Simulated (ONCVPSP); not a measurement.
# Pseudopotential generation for phosphorus: ONCV, PBEsol

Task: generate the file, and judge it by its errors in other configurations, its logarithmic derivatives, its ghosts and its cutoff.

Program: ONCVPSP 4.0.1.1 (patched build). Reference atom: PBEsol, scalar-relativistic, spherical and spin-unpolarised. All values are calculated.

## Step 1: Settings

Typed settings, in words:

* element: phosphorus (P, Z = 15)
* type: optimised norm-conserving Vanderbilt (ONCV)
* frozen core: [He]
* valence charge: 13
* reference configuration: 2s2 2p6 3s2 3p3
* partial waves: 2s+3s: rc 1.00 bohr, ncon 4, nbas 8, qcut 11.4 1/bohr, 3 projectors, debl 2.3 Ha; 2p+3p: rc 1.00 bohr, ncon 5, nbas 8, qcut 11.9 1/bohr, 2 projectors; d scattering state at 0.05 Ha: rc 0.95 bohr, ncon 5, nbas 9, qcut 11.2 1/bohr, 2 projectors, debl 1.5 Ha
* local potential: polynomial inside 0.65 bohr (lpopt 5, dvloc0 4 Ha)
* core correction: not asked for

An earlier all-electron run gives the scale for the radii.

All-electron outer shells of the reference configuration (PBEsol, scalar-relativistic, ld1.x):

| shell | level (eV) | outermost node (bohr) | outermost maximum (bohr) |
| --- | --- | --- | --- |
| 1s | -2080.27 | – | 0.07 |
| 2s | -173.57 | 0.14 | 0.42 |
| 2p | -124.33 | – | 0.36 |
| 3s | -13.92 | 0.66 | 1.58 |
| 3p | -5.48 | 0.64 | 1.83 |

## Step 2: The generation run

Input file P.dat:

```
# ATOM AND REFERENCE CONFIGURATION
# atsym  z   nc   nv     iexc    psfile
  P 15.00    1    4  -116133      upf
#
#   n    l    f
    1    0    2.00
    2    0    2.00
    2    1    6.00
    3    0    2.00
    3    1    3.00
#
# PSEUDOPOTENTIAL AND OPTIMIZATION
# lmax
    2
#
#   l,   rc,      ep,       ncon, nbas, qcut
    0    1.00    0.00    4    8   11.40
    1    1.00    0.00    5    8   11.90
    2    0.95    0.05    5    9   11.20
#
# LOCAL POTENTIAL
# lloc, lpopt,  rc(5),   dvloc0
    4    5    0.65    4.00
#
# VANDERBILT-KLEINMAN-BYLANDER PROJECTORs
# l, nproj, debl
    0    3    2.30
    1    2    2.90
    2    2    1.50
#
# MODEL CORE CHARGE
# icmod, fcfact, rcfact
    0    0.00    0.00
#
# LOG DERIVATIVE ANALYSIS
# epsh1, epsh2, depsh
   -8.00    5.00    0.04
#
# OUTPUT GRID
# rlmax, drl
    6.00    0.01
#
# TEST CONFIGURATIONS
# ncnf
    4
# nvcnf
#   n    l    f
    4
    2    0    2.00
    2    1    6.00
    3    0    2.00
    3    1    2.00
#
    4
    2    0    2.00
    2    1    6.00
    3    0    2.00
    3    1    1.00
#
    4
    2    0    2.00
    2    1    6.00
    3    0    2.00
    3    1    0.00
#
    4
    2    0    2.00
    2    1    6.00
    3    0    1.00
    3    1    0.00
#
```

Command:

```sh
$ oncvpsp.x < P.dat > P.out
```

Output in P.out (without the consistency checks and plot data):

```text
ONCVPSP  (Optimized Norm-Conservinng Vanderbilt PSeudopotential)
scalar-relativistic version 4.0.1.1, modified

#   n    l    f        energy (Ha)
    1    0    2.00    -7.6448628E+01
    2    0    2.00    -6.3785399E+00
    2    1    6.00    -4.5690766E+00
    3    0    2.00    -5.1144803E-01
    3    1    3.00    -2.0137692E-01

Reference configufation results
  iterations    25
  all-electron total energy (Ha)   -3.41313405D+02

Begin loop to  construct optimized pseudo wave functions
and semi-local pseudopoentials for all angular momenta

   Wellstate for l =  0  n =  4
     eigenvalue =   1.7886
     asymptotic potential =   2.2886
     half-point radius =  2.3392

Calculating optimized projector #   1

 for l=   0

    Fraction of norm inside rc  0.966200
    Optimizing pswf for qcut=  11.39 a_B^-1,  ecut=  64.85 Ha
    Residual kinetic energy error=  6.14D-08 Ha

    Energy error per electron        Cutoff
         Ha          eV             Ha
         0.01000     0.27211       29.76
         0.00100     0.02721       38.84
         0.00010     0.00272       46.81
         0.00001     0.00027       53.52

Calculating optimized projector #   2

 for l=   0

    Fraction of norm inside rc  0.074395
    Optimizing pswf for qcut=  11.39 a_B^-1,  ecut=  64.85 Ha
    Residual kinetic energy error=  4.44D-06 Ha

    Energy error per electron        Cutoff
         Ha          eV             Ha
         0.01000     0.27211       22.12
         0.00100     0.02721       30.57
         0.00010     0.00272       37.55
         0.00001     0.00027       55.77

Calculating optimized projector #   3

 for l=   0

    Fraction of norm inside rc  0.069486
    Optimizing pswf for qcut=  11.39 a_B^-1,  ecut=  64.85 Ha
    Residual kinetic energy error=  7.62D-06 Ha

    Energy error per electron        Cutoff
         Ha          eV             Ha
         0.01000     0.27211       22.58
         0.00100     0.02721       30.70
         0.00010     0.00272       37.83
         0.00001     0.00027       62.74

Calculating optimized projector #   1

 for l=   1

    Fraction of norm inside rc  0.962176
    Optimizing pswf for qcut=  11.89 a_B^-1,  ecut=  70.67 Ha
    Residual kinetic energy error=  4.91D-03 Ha

    Energy error per electron        Cutoff
         Ha          eV             Ha
         0.01000     0.27211       65.94
         0.00100     0.02721      158.61
         0.00010     0.00272      197.78
         0.00001     0.00027      219.86

Calculating optimized projector #   2

 for l=   1

    Fraction of norm inside rc  0.045695
    Optimizing pswf for qcut=  11.89 a_B^-1,  ecut=  70.67 Ha
    Residual kinetic energy error=  1.56D-03 Ha

    Energy error per electron        Cutoff
         Ha          eV             Ha
         0.01000     0.27211       57.17
         0.00100     0.02721       74.48
         0.00010     0.00272      195.97
         0.00001     0.00027      244.70

   Wellstate for l =  2  n =  3
     eigenvalue =   0.0500
     asymptotic potential =   0.5500
     half-point radius = 31.7953

   Wellstate for l =  2  n =  4
     eigenvalue =   1.5500
     asymptotic potential =   2.0500
     half-point radius =  3.2937

Calculating optimized projector #   1

 for l=   2

    Fraction of norm inside rc  0.000564
    Optimizing pswf for qcut=  11.18 a_B^-1,  ecut=  62.51 Ha
    Residual kinetic energy error=  6.50D-07 Ha

    Energy error per electron        Cutoff
         Ha          eV             Ha
         0.01000     0.27211        1.09
         0.00100     0.02721        7.39
         0.00010     0.00272       23.60
         0.00001     0.00027       42.38

Calculating optimized projector #   2

 for l=   2

    Fraction of norm inside rc  0.072372
    Optimizing pswf for qcut=  11.18 a_B^-1,  ecut=  62.51 Ha
    Residual kinetic energy error=  1.37D-04 Ha

    Energy error per electron        Cutoff
         Ha          eV             Ha
         0.01000     0.27211       30.20
         0.00100     0.02721       48.75
         0.00010     0.00272       64.62
         0.00001     0.00027      124.34

Construct Vanderbilt / Kleinmman-Bylander projectors

B matrix Hermiticity error, ll=   0
   1   2    7.7365E-04
   1   3   -9.6949E-04
   2   3    1.0903E-04

  Orthonormal projector coefficients  8.9569E+00  1.6328E+00 -4.2752E-01

B matrix Hermiticity error, ll=   1
   1   2    4.0790E-04

  Orthonormal projector coefficients -1.4785E+01 -5.9194E+00

B matrix Hermiticity error, ll=   2
   1   2    2.5690E-06

  Orthonormal projector coefficients -3.4330E+01 -2.5852E+00

Pseudoatom total energy -121.685730

Diagnostic tests using Vanderbilt-Kleinman-Bylander pseudopotentials
  1 or more projectors used as specified by nproj input data

   l    rcore       rmatch      e in        delta e   norm test  slope test

   0   1.0041475   1.0346356  -6.3785399   0.0000154   1.0002326   1.0002011
   0   1.0041475   1.0346356  -0.5114480   0.0000164   1.0000597   1.0000391
   0   1.0041475   1.0346356   1.7885520   0.0001542   1.0003021   1.0003021

   1   1.0041475   1.0346356  -4.5690766  -0.0000041   1.0002104   1.0002081
   1   1.0041475   1.0346356  -0.2013769   0.0000157   1.0000680   1.0000588

   2   0.9515151   0.9804051   0.0500000   0.0000376   1.0001093   1.0001093
   2   0.9515151   0.9804051   1.5500000   0.0000539   1.0001551   1.0001551

 Testing for bound ghosts
   n   l    E NL Schr. Eq   E Basis Diag.   E Cutoff

   1   0       -6.378524       -6.378523    347.65
   2   0       -0.511432       -0.359118    347.65

   2   1       -4.569081       -4.569066    301.61
   3   1       -0.201361        0.058407    301.61

 Testing for highly-localized positive-energy ghosts
       l    <radius>/rc     E Basis Diag.   E Cutoff

Test configuration 0

   n   l     f        eae           eps        diff
   1   0  2.0000  -76.44862841
   2   0  2.0000   -6.37853986   -6.37852447    1.54D-05
   2   1  6.0000   -4.56907659   -4.56908073   -4.13D-06
   3   0  2.0000   -0.51144803   -0.51143160    1.64D-05
   3   1  3.0000   -0.20137692   -0.20136127    1.57D-05

    Total energies and differences
      AE_ref= -3.41313405D+02  AE_tst= -3.41313405D+02  dif=  0.00D+00
      PS_ref= -1.21685730D+02  PS_tst= -1.21685730D+02  dif= -7.11D-14
      PSP excitation error=  7.11D-14

Test configuration 1

   n   l     f        eae           eps        diff
   1   0  2.0000  -76.84685028
   2   0  2.0000   -6.76886262   -6.76851406    3.49D-04
   2   1  6.0000   -4.96014388   -4.95879014    1.35D-03
   3   0  2.0000   -0.85361955   -0.85360121    1.83D-05
   3   1  2.0000   -0.52112793   -0.52106004    6.79D-05

    Total energies and differences
      AE_ref= -3.41313405D+02  AE_tst= -3.40957002D+02  dif=  3.56D-01
      PS_ref= -1.21685730D+02  PS_tst= -1.21329341D+02  dif=  3.56D-01
      PSP excitation error=  1.44D-05

Test configuration 2

   n   l     f        eae           eps        diff
   1   0  2.0000  -77.33751556
   2   0  2.0000   -7.24264896   -7.24189241    7.57D-04
   2   1  6.0000   -5.43541786   -5.43151784    3.90D-03
   3   0  2.0000   -1.24568710   -1.24563602    5.11D-05
   3   1  1.0000   -0.89082118   -0.89058702    2.34D-04

    Total energies and differences
      AE_ref= -3.41313405D+02  AE_tst= -3.40254658D+02  dif=  1.06D+00
      PS_ref= -1.21685730D+02  PS_tst= -1.20627097D+02  dif=  1.06D+00
      PSP excitation error=  1.14D-04

Test configuration 3

   n   l     f        eae           eps        diff
   1   0  2.0000  -77.91121725
   2   0  2.0000   -7.78884826   -7.78757672    1.27D-03
   2   1  6.0000   -5.98397377   -5.97611739    7.86D-03
   3   0  2.0000   -1.67407012   -1.67391483    1.55D-04

    Total energies and differences
      AE_ref= -3.41313405D+02  AE_tst= -3.39162989D+02  dif=  2.15D+00
      PS_ref= -1.21685730D+02  PS_tst= -1.19535770D+02  dif=  2.15D+00
      PSP excitation error=  4.57D-04

Test configuration 4

   n   l     f        eae           eps        diff
   1   0  2.0000  -78.59901163
   2   0  2.0000   -8.43956888   -8.44184690   -2.28D-03
   2   1  6.0000   -6.63695275   -6.62823377    8.72D-03
   3   0  1.0000   -2.14245488   -2.14264607   -1.91D-04

    Total energies and differences
      AE_ref= -3.41313405D+02  AE_tst= -3.37255203D+02  dif=  4.06D+00
      PS_ref= -1.21685730D+02  PS_tst= -1.17627918D+02  dif=  4.06D+00
      PSP excitation error=  3.91D-04
```

It took 7.2 s on 1 thread of Neoverse-N1, shared host.

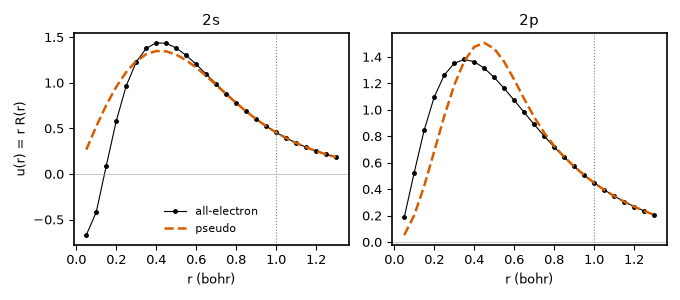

Bound waves of the atom and their pseudo partners (2s, 2p), with the matching radii dotted. The curves join 26 sampled radii.

## Step 3: Transferability, from the output's test configurations

Excitation and ionisation energies from 2s2 2p6 3s2 3p3, with the error of the potential.

| valence configuration | charge | ΔE all-electron (eV) | error AE − PS (meV) |
| --- | --- | --- | --- |
| 2s2 2p6 3s2 3p2 | +1 | 9.698 | +0.4 |
| 2s2 2p6 3s2 3p1 | +2 | 28.810 | +3.1 |
| 2s2 2p6 3s2 3p0 | +3 | 58.516 | +12 |
| 2s2 2p6 3s1 3p0 | +4 | 110.429 | +11 |

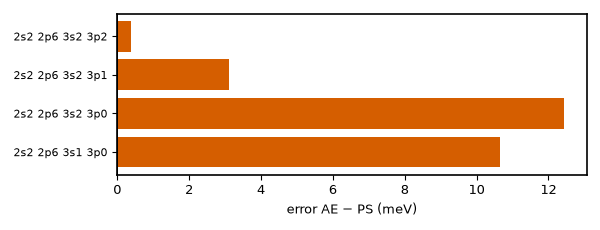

Error of the potential in each test configuration.

## Step 4: Scattering by logarithmic derivatives

Taken from the files of the generation run. The phase is arctan(r·R′/R) of the radial function R, unwrapped, with energies in Ha. A pole is an energy at which the radial function vanishes at the test radius. The pseudo phase is shifted by a multiple of π to meet the all-electron one at the reference energy. Levels narrower than the energy grid can be missing from the poles. The last column is the largest difference on the grid between −0.5 and +0.5 Ha.

| channel | radius (bohr) | reference (Ha) | poles AE | poles PS | window around the reference with phases within 0.05 rad (Ha) | largest difference near zero (rad) |
| --- | --- | --- | --- | --- | --- | --- |
| s | 1.02 | -0.51 | -5.77 | -5.77 | the whole range | 0.000 |
| p | 1.02 | -0.20 | -4.04 | -4.04 | the whole range | 0.000 |
| d | 0.96 | 0.05 | none | none | the whole range | 0.000 |

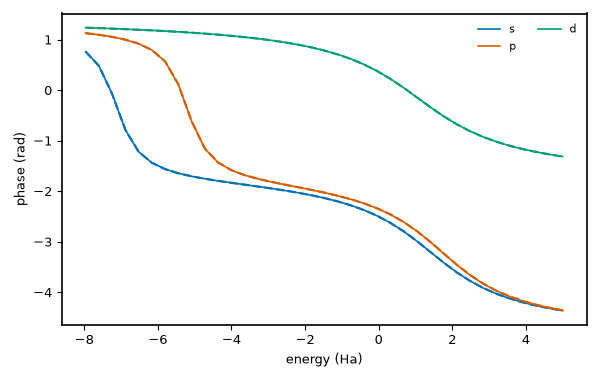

Phases by channel: all-electron solid, pseudo dashed.

## Step 5: Convergence and ghost test

Read off the output, the cutoffs (Ha) at which the residual kinetic energy of the hardest occupied pseudo-wave falls to 1 and 0.1 mHa per electron: 159 Ha and 198 Ha.

The program's own ghost test: no bound ghost flagged; no localised positive-energy state flagged.

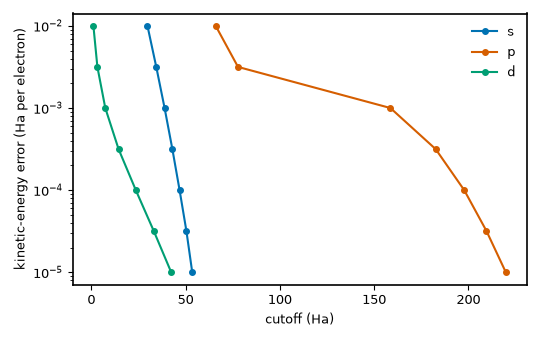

Convergence profile of the first projector's wave in each channel.

## Step 6: Summary of results

| quantity | value |
| --- | --- |
| cutoffs for 1 and 0.1 mHa per electron, occupied waves | 159 Ha and 198 Ha |
| bound ghosts | none found |
| GHOST(+) flags | none at low energy |
| largest test error (AE − PS) | +12 meV, for 2s2 2p6 3s2 3p0 |
| largest phase difference near zero energy, channels read | 0.000 rad |

**Reading.** The worst unpolarised test, 2s2 2p6 3s2 3p0, is off by 12 meV on 58.5 eV; by total energies transferability rates as good. The potential is very hard: the looser tolerance needs 159 Ha. At the looser tolerance the 2p wave is the slowest; 3p needs 74 Ha. No bound ghost shows below the valence levels. Near zero energy the phases of the channels with partial waves agree within 0.001 rad. All of this concerns the isolated atom, not yet a solid.
